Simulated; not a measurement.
**Molecular dynamics of AlH₅SO (part 1 of 4)**

- system: AlH₅SO
- method: RKS PBE/def2-SVP

It belongs to a series of runs on one base structure; here: dynamics from the highest image of the converged band.

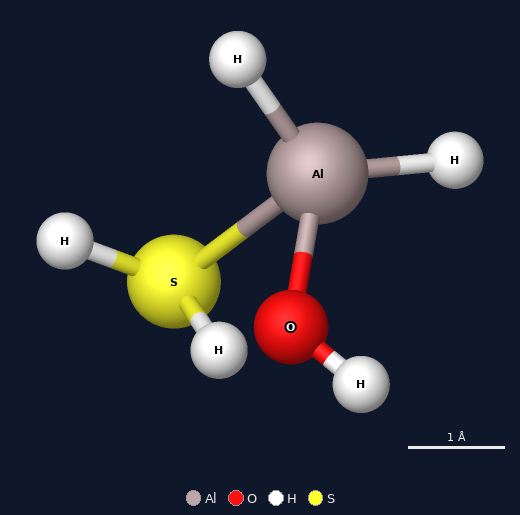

The starting structure (ball-and-stick view, seen at a tilt). Sticks mark near contacts. Bond lengths as drawn: Al–H 1.60 Å, Al–O 1.84 Å, Al–S 2.50 Å, H–O 0.97 Å and H–S 1.36 to 1.51 Å.

Input file:
```yaml
crystal:
  periodic: [false, false, false]
  atoms:
    - { symbol: Al, position_ang: [0.019477, 0.235699, 0.164375] }
    - { symbol: O, position_ang: [-0.206288, -0.163829, 1.943492] }
    - { symbol: H, position_ang: [-0.970908, -0.676862, 2.261601] }
    - { symbol: H, position_ang: [1.51776, 0.027281, -0.344793] }
    - { symbol: H, position_ang: [-1.296495, 0.02319, -0.721363] }
    - { symbol: S, position_ang: [-0.094061, 2.532524, 1.153933] }
    - { symbol: H, position_ang: [1.242722, 2.589499, 1.414863] }
    - { symbol: H, position_ang: [-0.280107, 1.304598, 2.018792] }
basis:
  gaussian: { orbitals: def2-SVP }
hamiltonian:
  xc: pbe
md:
  timestep: 0.5
  n_steps: 200
  ensemble: nve
  temperature: 100.0
  initial_velocities: maxwell_boltzmann
  seed: 5868
```

Launch command:
```bash
dft run input.yaml --threads 1 --pin off --max-ram 2048MiB --backend cpu --events-out ev --progress --plain --runs-dir out
```

The program's output:
```
Engine: dft, aarch64-unknown-linux-gnu
Functional definition: PBE
  parameter kappa = 0.804
  parameter beta = 0.06672455060314922
  exchange = pbe_x(kappa = kappa, mu = beta*pi^2/3)
  correlation = pbe_c(beta = beta)
831 factors; their error is unknown
mean field evaluation 1: about -19538.1757 eV, gradient 5.5e1 eV
mean field evaluation 2: about -19502.9801 eV, gradient 1.4e2 eV
mean field evaluation 4: about -19543.8409 eV, gradient 6.6e0 eV
mean field evaluation 8: about -19543.9758 eV, gradient 3.0e-1 eV
mean field evaluation 16: about -19543.9350 eV, gradient 7.3e-5 eV
mean field -19543.93504397 eV, -718.2263655108 hartree, gradient 1.1e-5 eV, S^2 0.000000; 0 other end points of the search recorded, 0 dependent functions left out
the calculation of the forces begins
reference -19543.93508059 eV, -718.2263668569 hartree; 21, 21 occupied and 54, 54 virtual orbitals, 831 factors
md step     0: t =     0.00 fs  T =   100.0 K  F+E_penalty+E_count = -19543.93504397 eV  E_kin = 0.077556 eV  conserved = -19543.85748797 eV  (26 SCF iters)
these checks for a lower state are left out or cut short: starts, cluster_reference, orbital_swaps, neighbouring_geometries, increment
831 factors; their error is unknown
mean field -19543.93441901 eV, -718.2263425442 hartree, gradient 9.3e-6 eV, S^2 0.000000; 0 other end points of the search recorded, 0 dependent functions left out
the calculation of the forces begins
reference -19543.93445561 eV, -718.2263438890 hartree; 21, 21 occupied and 54, 54 virtual orbitals, 831 factors
md step     1: t =     0.50 fs  T =    99.2 K  F+E_penalty+E_count = -19543.93441901 eV  E_kin = 0.076941 eV  conserved = -19543.85747822 eV  (28 SCF iters)
[... from here on the SCF iterations and repeated set-up lines of each step are left out, up to the last step ...]
md step     2: t =     1.00 fs  T =    96.6 K  F+E_penalty+E_count = -19543.93237916 eV  E_kin = 0.074924 eV  conserved = -19543.85745548 eV  (28 SCF iters)
md step     3: t =     1.50 fs  T =    92.6 K  F+E_penalty+E_count = -19543.92927504 eV  E_kin = 0.071848 eV  conserved = -19543.85742701 eV  (28 SCF iters)
md step     4: t =     2.00 fs  T =    87.9 K  F+E_penalty+E_count = -19543.92555032 eV  E_kin = 0.068149 eV  conserved = -19543.85740132 eV  (28 SCF iters)
md step     5: t =     2.50 fs  T =    82.8 K  F+E_penalty+E_count = -19543.92160670 eV  E_kin = 0.064222 eV  conserved = -19543.85738460 eV  (28 SCF iters)
md step     6: t =     3.00 fs  T =    77.8 K  F+E_penalty+E_count = -19543.91770907 eV  E_kin = 0.060331 eV  conserved = -19543.85737776 eV  (28 SCF iters)
md step     7: t =     3.50 fs  T =    73.0 K  F+E_penalty+E_count = -19543.91397067 eV  E_kin = 0.056594 eV  conserved = -19543.85737692 eV  (28 SCF iters)
md step     8: t =     4.00 fs  T =    68.4 K  F+E_penalty+E_count = -19543.91041124 eV  E_kin = 0.053035 eV  conserved = -19543.85737640 eV  (28 SCF iters)
md step     9: t =     4.50 fs  T =    64.0 K  F+E_penalty+E_count = -19543.90704323 eV  E_kin = 0.049671 eV  conserved = -19543.85737222 eV  (28 SCF iters)
md step    10: t =     5.00 fs  T =    60.0 K  F+E_penalty+E_count = -19543.90393240 eV  E_kin = 0.046568 eV  conserved = -19543.85736428 eV  (28 SCF iters)
md step    11: t =     5.50 fs  T =    56.5 K  F+E_penalty+E_count = -19543.90120072 eV  E_kin = 0.043845 eV  conserved = -19543.85735590 eV  (28 SCF iters)
md step    12: t =     6.00 fs  T =    53.7 K  F+E_penalty+E_count = -19543.89897590 eV  E_kin = 0.041624 eV  conserved = -19543.85735186 eV  (28 SCF iters)
md step    13: t =     6.50 fs  T =    51.5 K  F+E_penalty+E_count = -19543.89731712 eV  E_kin = 0.039961 eV  conserved = -19543.85735591 eV  (28 SCF iters)
md step    14: t =     7.00 fs  T =    50.0 K  F+E_penalty+E_count = -19543.89615633 eV  E_kin = 0.038787 eV  conserved = -19543.85736903 eV  (28 SCF iters)
md step    15: t =     7.50 fs  T =    48.9 K  F+E_penalty+E_count = -19543.89528454 eV  E_kin = 0.037896 eV  conserved = -19543.85738847 eV  (28 SCF iters)
md step    16: t =     8.00 fs  T =    47.7 K  F+E_penalty+E_count = -19543.89439560 eV  E_kin = 0.036987 eV  conserved = -19543.85740853 eV  (28 SCF iters)
md step    17: t =     8.50 fs  T =    46.1 K  F+E_penalty+E_count = -19543.89317591 eV  E_kin = 0.035753 eV  conserved = -19543.85742279 eV  (28 SCF iters)
md step    18: t =     9.00 fs  T =    43.8 K  F+E_penalty+E_count = -19543.89140835 eV  E_kin = 0.033983 eV  conserved = -19543.85742583 eV  (26 SCF iters)
md step    19: t =     9.50 fs  T =    40.8 K  F+E_penalty+E_count = -19543.88905141 eV  E_kin = 0.031635 eV  conserved = -19543.85741653 eV  (28 SCF iters)
md step    20: t =    10.00 fs  T =    37.2 K  F+E_penalty+E_count = -19543.88625445 eV  E_kin = 0.028856 eV  conserved = -19543.85739881 eV  (28 SCF iters)
md step    21: t =    10.50 fs  T =    33.4 K  F+E_penalty+E_count = -19543.88329815 eV  E_kin = 0.025918 eV  conserved = -19543.85737969 eV  (28 SCF iters)
md step    22: t =    11.00 fs  T =    29.8 K  F+E_penalty+E_count = -19543.88048523 eV  E_kin = 0.023119 eV  conserved = -19543.85736601 eV  (28 SCF iters)
md step    23: t =    11.50 fs  T =    26.7 K  F+E_penalty+E_count = -19543.87803471 eV  E_kin = 0.020674 eV  conserved = -19543.85736092 eV  (22 SCF iters)
md step    24: t =    12.00 fs  T =    24.1 K  F+E_penalty+E_count = -19543.87603276 eV  E_kin = 0.018670 eV  conserved = -19543.85736250 eV  (22 SCF iters)
md step    25: t =    12.50 fs  T =    22.0 K  F+E_penalty+E_count = -19543.87446126 eV  E_kin = 0.017096 eV  conserved = -19543.85736535 eV  (22 SCF iters)
md step    26: t =    13.00 fs  T =    20.5 K  F+E_penalty+E_count = -19543.87327905 eV  E_kin = 0.015915 eV  conserved = -19543.85736447 eV  (22 SCF iters)
md step    27: t =    13.50 fs  T =    19.5 K  F+E_penalty+E_count = -19543.87250136 eV  E_kin = 0.015144 eV  conserved = -19543.85735778 eV  (22 SCF iters)
md step    28: t =    14.00 fs  T =    19.2 K  F+E_penalty+E_count = -19543.87223124 eV  E_kin = 0.014884 eV  conserved = -19543.85734728 eV  (22 SCF iters)
md step    29: t =    14.50 fs  T =    19.7 K  F+E_penalty+E_count = -19543.87262722 eV  E_kin = 0.015289 eV  conserved = -19543.85733849 eV  (22 SCF iters)
md step    30: t =    15.00 fs  T =    21.3 K  F+E_penalty+E_count = -19543.87382378 eV  E_kin = 0.016487 eV  conserved = -19543.85733654 eV  (22 SCF iters)
md step    31: t =    15.50 fs  T =    23.9 K  F+E_penalty+E_count = -19543.87584866 eV  E_kin = 0.018504 eV  conserved = -19543.85734463 eV  (22 SCF iters)
md step    32: t =    16.00 fs  T =    27.3 K  F+E_penalty+E_count = -19543.87857299 eV  E_kin = 0.021211 eV  conserved = -19543.85736206 eV  (22 SCF iters)
md step    33: t =    16.50 fs  T =    31.4 K  F+E_penalty+E_count = -19543.88172037 eV  E_kin = 0.024336 eV  conserved = -19543.85738457 eV  (22 SCF iters)
md step    34: t =    17.00 fs  T =    35.5 K  F+E_penalty+E_count = -19543.88493528 eV  E_kin = 0.027530 eV  conserved = -19543.85740522 eV  (28 SCF iters)
md step    35: t =    17.50 fs  T =    39.3 K  F+E_penalty+E_count = -19543.88789087 eV  E_kin = 0.030474 eV  conserved = -19543.85741717 eV  (28 SCF iters)
md step    36: t =    18.00 fs  T =    42.5 K  F+E_penalty+E_count = -19543.89039630 eV  E_kin = 0.032980 eV  conserved = -19543.85741611 eV  (28 SCF iters)
md step    37: t =    18.50 fs  T =    45.2 K  F+E_penalty+E_count = -19543.89246195 eV  E_kin = 0.035059 eV  conserved = -19543.85740288 eV  (28 SCF iters)
md step    38: t =    19.00 fs  T =    47.6 K  F+E_penalty+E_count = -19543.89428990 eV  E_kin = 0.036907 eV  conserved = -19543.85738249 eV  (28 SCF iters)
md step    39: t =    19.50 fs  T =    50.1 K  F+E_penalty+E_count = -19543.89619416 eV  E_kin = 0.038832 eV  conserved = -19543.85736242 eV  (26 SCF iters)
md step    40: t =    20.00 fs  T =    53.0 K  F+E_penalty+E_count = -19543.89848538 eV  E_kin = 0.041137 eV  conserved = -19543.85734857 eV  (28 SCF iters)
md step    41: t =    20.50 fs  T =    56.8 K  F+E_penalty+E_count = -19543.90137868 eV  E_kin = 0.044036 eV  conserved = -19543.85734257 eV  (28 SCF iters)
md step    42: t =    21.00 fs  T =    61.4 K  F+E_penalty+E_count = -19543.90496822 eV  E_kin = 0.047627 eV  conserved = -19543.85734150 eV  (28 SCF iters)
md step    43: t =    21.50 fs  T =    67.0 K  F+E_penalty+E_count = -19543.90927263 eV  E_kin = 0.051932 eV  conserved = -19543.85734015 eV  (28 SCF iters)
md step    44: t =    22.00 fs  T =    73.5 K  F+E_penalty+E_count = -19543.91431504 eV  E_kin = 0.056981 eV  conserved = -19543.85733449 eV  (28 SCF iters)
md step    45: t =    22.50 fs  T =    81.1 K  F+E_penalty+E_count = -19543.92018438 eV  E_kin = 0.062860 eV  conserved = -19543.85732414 eV  (28 SCF iters)
md step    46: t =    23.00 fs  T =    89.9 K  F+E_penalty+E_count = -19543.92704169 eV  E_kin = 0.069730 eV  conserved = -19543.85731218 eV  (28 SCF iters)
md step    47: t =    23.50 fs  T =   100.3 K  F+E_penalty+E_count = -19543.93507016 eV  E_kin = 0.077766 eV  conserved = -19543.85730398 eV  (28 SCF iters)
md step    48: t =    24.00 fs  T =   112.3 K  F+E_penalty+E_count = -19543.94439481 eV  E_kin = 0.087090 eV  conserved = -19543.85730466 eV  (28 SCF iters)
md step    49: t =    24.50 fs  T =   126.0 K  F+E_penalty+E_count = -19543.95500986 eV  E_kin = 0.097694 eV  conserved = -19543.85731581 eV  (28 SCF iters)
md step    50: t =    25.00 fs  T =   141.1 K  F+E_penalty+E_count = -19543.96674956 eV  E_kin = 0.109414 eV  conserved = -19543.85733595 eV  (28 SCF iters)
md step    51: t =    25.50 fs  T =   157.2 K  F+E_penalty+E_count = -19543.97931219 eV  E_kin = 0.121951 eV  conserved = -19543.85736075 eV  (27 SCF iters)
md step    52: t =    26.00 fs  T =   174.0 K  F+E_penalty+E_count = -19543.99233073 eV  E_kin = 0.134946 eV  conserved = -19543.85738502 eV  (27 SCF iters)
md step    53: t =    26.50 fs  T =   190.9 K  F+E_penalty+E_count = -19544.00546001 eV  E_kin = 0.148055 eV  conserved = -19543.85740504 eV  (27 SCF iters)
md step    54: t =    27.00 fs  T =   207.6 K  F+E_penalty+E_count = -19544.01843964 eV  E_kin = 0.161018 eV  conserved = -19543.85742138 eV  (27 SCF iters)
md step    55: t =    27.50 fs  T =   223.9 K  F+E_penalty+E_count = -19544.03109203 eV  E_kin = 0.173652 eV  conserved = -19543.85744013 eV  (27 SCF iters)
md step    56: t =    28.00 fs  T =   239.5 K  F+E_penalty+E_count = -19544.04323697 eV  E_kin = 0.185765 eV  conserved = -19543.85747169 eV  (27 SCF iters)
md step    57: t =    28.50 fs  T =   254.0 K  F+E_penalty+E_count = -19544.05454491 eV  E_kin = 0.197019 eV  conserved = -19543.85752614 eV  (27 SCF iters)
md step    58: t =    29.00 fs  T =   266.6 K  F+E_penalty+E_count = -19544.06439804 eV  E_kin = 0.206792 eV  conserved = -19543.85760635 eV  (25 SCF iters)
md step    59: t =    29.50 fs  T =   276.1 K  F+E_penalty+E_count = -19544.07186259 eV  E_kin = 0.214162 eV  conserved = -19543.85770074 eV  (27 SCF iters)
md step    60: t =    30.00 fs  T =   281.2 K  F+E_penalty+E_count = -19544.07587609 eV  E_kin = 0.218097 eV  conserved = -19543.85777931 eV  (27 SCF iters)
md step    61: t =    30.50 fs  T =   281.0 K  F+E_penalty+E_count = -19544.07569914 eV  E_kin = 0.217902 eV  conserved = -19543.85779752 eV  (27 SCF iters)
md step    62: t =    31.00 fs  T =   275.7 K  F+E_penalty+E_count = -19544.07155380 eV  E_kin = 0.213839 eV  conserved = -19543.85771451 eV  (27 SCF iters)
md step    63: t =    31.50 fs  T =   267.7 K  F+E_penalty+E_count = -19544.06516464 eV  E_kin = 0.207639 eV  conserved = -19543.85752556 eV  (27 SCF iters)
md step    64: t =    32.00 fs  T =   261.0 K  F+E_penalty+E_count = -19544.05973617 eV  E_kin = 0.202445 eV  conserved = -19543.85729088 eV  (27 SCF iters)
md step    65: t =    32.50 fs  T =   260.3 K  F+E_penalty+E_count = -19544.05898742 eV  E_kin = 0.201861 eV  conserved = -19543.85712642 eV  (27 SCF iters)
md step    66: t =    33.00 fs  T =   268.6 K  F+E_penalty+E_count = -19544.06542387 eV  E_kin = 0.208284 eV  conserved = -19543.85713996 eV  (27 SCF iters)
md step    67: t =    33.50 fs  T =   285.5 K  F+E_penalty+E_count = -19544.07879073 eV  E_kin = 0.221440 eV  conserved = -19543.85735027 eV  (27 SCF iters)
md step    68: t =    34.00 fs  T =   307.1 K  F+E_penalty+E_count = -19544.09583841 eV  E_kin = 0.238173 eV  conserved = -19543.85766560 eV  (27 SCF iters)
md step    69: t =    34.50 fs  T =   327.2 K  F+E_penalty+E_count = -19544.11168699 eV  E_kin = 0.253741 eV  conserved = -19543.85794626 eV  (27 SCF iters)
md step    70: t =    35.00 fs  T =   340.2 K  F+E_penalty+E_count = -19544.12191304 eV  E_kin = 0.263824 eV  conserved = -19543.85808947 eV  (27 SCF iters)
md step    71: t =    35.50 fs  T =   343.1 K  F+E_penalty+E_count = -19544.12413282 eV  E_kin = 0.266063 eV  conserved = -19543.85806955 eV  (27 SCF iters)
md step    72: t =    36.00 fs  T =   335.9 K  F+E_penalty+E_count = -19544.11846182 eV  E_kin = 0.260539 eV  conserved = -19543.85792286 eV  (27 SCF iters)
md step    73: t =    36.50 fs  T =   321.5 K  F+E_penalty+E_count = -19544.10702472 eV  E_kin = 0.249314 eV  conserved = -19543.85771056 eV  (27 SCF iters)
md step    74: t =    37.00 fs  T =   303.7 K  F+E_penalty+E_count = -19544.09304457 eV  E_kin = 0.235555 eV  conserved = -19543.85748954 eV  (27 SCF iters)
md step    75: t =    37.50 fs  T =   287.1 K  F+E_penalty+E_count = -19544.07995521 eV  E_kin = 0.222655 eV  conserved = -19543.85729995 eV  (27 SCF iters)
md step    76: t =    38.00 fs  T =   275.4 K  F+E_penalty+E_count = -19544.07074620 eV  E_kin = 0.213581 eV  conserved = -19543.85716504 eV  (27 SCF iters)
md step    77: t =    38.50 fs  T =   271.4 K  F+E_penalty+E_count = -19544.06756346 eV  E_kin = 0.210467 eV  conserved = -19543.85709692 eV  (26 SCF iters)
md step    78: t =    39.00 fs  T =   276.4 K  F+E_penalty+E_count = -19544.07149408 eV  E_kin = 0.214392 eV  conserved = -19543.85710248 eV  (28 SCF iters)
md step    79: t =    39.50 fs  T =   290.4 K  F+E_penalty+E_count = -19544.08244796 eV  E_kin = 0.225260 eV  conserved = -19543.85718753 eV  (28 SCF iters)
md step    80: t =    40.00 fs  T =   311.7 K  F+E_penalty+E_count = -19544.09907974 eV  E_kin = 0.241724 eV  conserved = -19543.85735585 eV  (27 SCF iters)
md step    81: t =    40.50 fs  T =   336.7 K  F+E_penalty+E_count = -19544.11877021 eV  E_kin = 0.261169 eV  conserved = -19543.85760092 eV  (27 SCF iters)
md step    82: t =    41.00 fs  T =   360.9 K  F+E_penalty+E_count = -19544.13779188 eV  E_kin = 0.279901 eV  conserved = -19543.85789091 eV  (27 SCF iters)
md step    83: t =    41.50 fs  T =   378.7 K  F+E_penalty+E_count = -19544.15187739 eV  E_kin = 0.293725 eV  conserved = -19543.85815212 eV  (27 SCF iters)
md step    84: t =    42.00 fs  T =   385.7 K  F+E_penalty+E_count = -19544.15740203 eV  E_kin = 0.299132 eV  conserved = -19543.85827025 eV  (27 SCF iters)
md step    85: t =    42.50 fs  T =   380.3 K  F+E_penalty+E_count = -19544.15310598 eV  E_kin = 0.294972 eV  conserved = -19543.85813447 eV  (27 SCF iters)
md step    86: t =    43.00 fs  T =   366.1 K  F+E_penalty+E_count = -19544.14163443 eV  E_kin = 0.283901 eV  conserved = -19543.85773321 eV  (27 SCF iters)
md step    87: t =    43.50 fs  T =   351.0 K  F+E_penalty+E_count = -19544.12949571 eV  E_kin = 0.272258 eV  conserved = -19543.85723803 eV  (28 SCF iters)
md step    88: t =    44.00 fs  T =   344.8 K  F+E_penalty+E_count = -19544.12435320 eV  E_kin = 0.267406 eV  conserved = -19543.85694730 eV  (28 SCF iters)
md step    89: t =    44.50 fs  T =   352.7 K  F+E_penalty+E_count = -19544.13061223 eV  E_kin = 0.273549 eV  conserved = -19543.85706314 eV  (28 SCF iters)
md step    90: t =    45.00 fs  T =   372.6 K  F+E_penalty+E_count = -19544.14650486 eV  E_kin = 0.288998 eV  conserved = -19543.85750699 eV  (27 SCF iters)
md step    91: t =    45.50 fs  T =   396.1 K  F+E_penalty+E_count = -19544.16522623 eV  E_kin = 0.307233 eV  conserved = -19543.85799369 eV  (27 SCF iters)
md step    92: t =    46.00 fs  T =   413.7 K  F+E_penalty+E_count = -19544.17910211 eV  E_kin = 0.320829 eV  conserved = -19543.85827270 eV  (27 SCF iters)
md step    93: t =    46.50 fs  T =   419.2 K  F+E_penalty+E_count = -19544.18339176 eV  E_kin = 0.325117 eV  conserved = -19543.85827497 eV  (27 SCF iters)
md step    94: t =    47.00 fs  T =   411.9 K  F+E_penalty+E_count = -19544.17752491 eV  E_kin = 0.319447 eV  conserved = -19543.85807831 eV  (27 SCF iters)
md step    95: t =    47.50 fs  T =   395.0 K  F+E_penalty+E_count = -19544.16411137 eV  E_kin = 0.306310 eV  conserved = -19543.85780097 eV  (27 SCF iters)
md step    96: t =    48.00 fs  T =   373.5 K  F+E_penalty+E_count = -19544.14720829 eV  E_kin = 0.289676 eV  conserved = -19543.85753182 eV  (27 SCF iters)
md step    97: t =    48.50 fs  T =   352.8 K  F+E_penalty+E_count = -19544.13092340 eV  E_kin = 0.273607 eV  conserved = -19543.85731617 eV  (25 SCF iters)
md step    98: t =    49.00 fs  T =   337.1 K  F+E_penalty+E_count = -19544.11863828 eV  E_kin = 0.261468 eV  conserved = -19543.85717057 eV  (28 SCF iters)
md step    99: t =    49.50 fs  T =   329.5 K  F+E_penalty+E_count = -19544.11267392 eV  E_kin = 0.255572 eV  conserved = -19543.85710152 eV  (28 SCF iters)
md step   100: t =    50.00 fs  T =   331.4 K  F+E_penalty+E_count = -19544.11413777 eV  E_kin = 0.257022 eV  conserved = -19543.85711589 eV  (28 SCF iters)
md step   101: t =    50.50 fs  T =   342.4 K  F+E_penalty+E_count = -19544.12279622 eV  E_kin = 0.265574 eV  conserved = -19543.85722259 eV  (28 SCF iters)
md step   102: t =    51.00 fs  T =   360.4 K  F+E_penalty+E_count = -19544.13694898 eV  E_kin = 0.279523 eV  conserved = -19543.85742638 eV  (27 SCF iters)
md step   103: t =    51.50 fs  T =   381.2 K  F+E_penalty+E_count = -19544.15339750 eV  E_kin = 0.295681 eV  conserved = -19543.85771616 eV  (27 SCF iters)
md step   104: t =    52.00 fs  T =   399.3 K  F+E_penalty+E_count = -19544.16769165 eV  E_kin = 0.309644 eV  conserved = -19543.85804746 eV  (27 SCF iters)
md step   105: t =    52.50 fs  T =   408.2 K  F+E_penalty+E_count = -19544.17490375 eV  E_kin = 0.316576 eV  conserved = -19543.85832763 eV  (27 SCF iters)
md step   106: t =    53.00 fs  T =   403.2 K  F+E_penalty+E_count = -19544.17111256 eV  E_kin = 0.312689 eV  conserved = -19543.85842334 eV  (27 SCF iters)
```

Time and hardware: the PBE/def2-SVP dynamics run behind this (8 atoms in its input) needed 6.3 min of wall time on one thread of Arm Neoverse V1, with a peak memory of 0.14 GiB. The host was shared with other jobs. The program was a development build.
